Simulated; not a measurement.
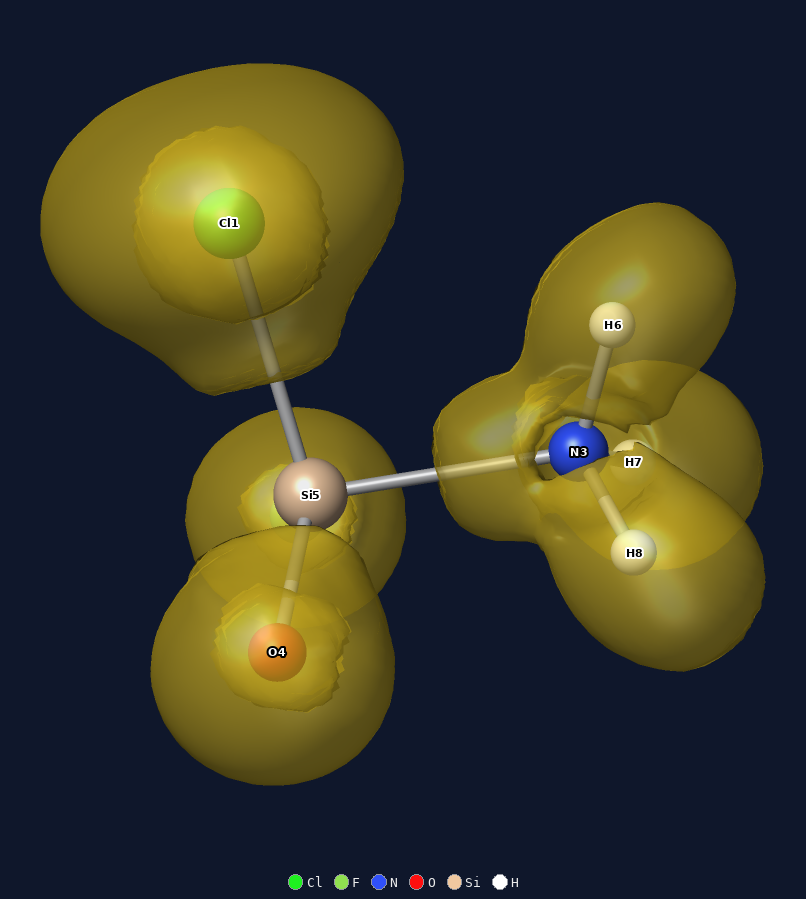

Figure 1: ClFH3NOSi. Isosurface of the electron localisation function at 0.75 (yellow), seen across its widest extent. Core shells and regions of very low density are left out.

Geometry: B3LYP-D3(BJ)/def2-SVP.

The calculation used an electronic-structure code, isolated molecule in a Gaussian basis; Kohn-Sham density functional theory, functional PBE0.

```yaml
atoms:
  - { symbol: Cl, position_ang: [-3.5583, 0.2212, 0.1477] }
  - { symbol: F, position_ang: [-2.5898, 2.6158, -1.2180] }
  - { symbol: N, position_ang: [-1.4093, 2.1555, 1.0930] }
  - { symbol: O, position_ang: [-0.6510, 0.6095, -1.1233] }
  - { symbol: Si, position_ang: [-1.9221, 1.2734, -0.5871] }
  - { symbol: H, position_ang: [-1.8597, 1.7282, 1.9075] }
  - { symbol: H, position_ang: [-1.6296, 3.1561, 1.0816] }
  - { symbol: H, position_ang: [-0.3942, 2.0347, 1.1703] }
```

Q: Where are the electrons localised?

A: At this value the surface marks out one region on Cl in which the atom's valence shell and bonds are merged, one region wrapped around F (its lone pairs, merged into a ring or cap), one region wrapped around O (its lone pairs, merged into a ring or cap) and one joined region spread over several atoms (H, N), in which their bonds and any lone pairs are merged.

Values along some short contacts:
Si–O (1.53 Å): the ELF peaks at about 0.80 between the atoms (a short, strongly polar bond). Si–F (1.63 Å): the ELF peaks at about 0.85 in the valence shell of F, 0.6 Å from its nucleus, and is about 0.55 at the midpoint.

Run time: the run behind this (8 atoms in its input) took 15 s of wall time on one thread of Intel Xeon Platinum 8259CL (Skylake/Cascade Lake). The command was `dft run input.yaml --threads 1 --pin off --max-ram 2610MiB --events-out events.jsonl --progress --plain --runs-dir runs`. The host was shared, and the program was a development build.
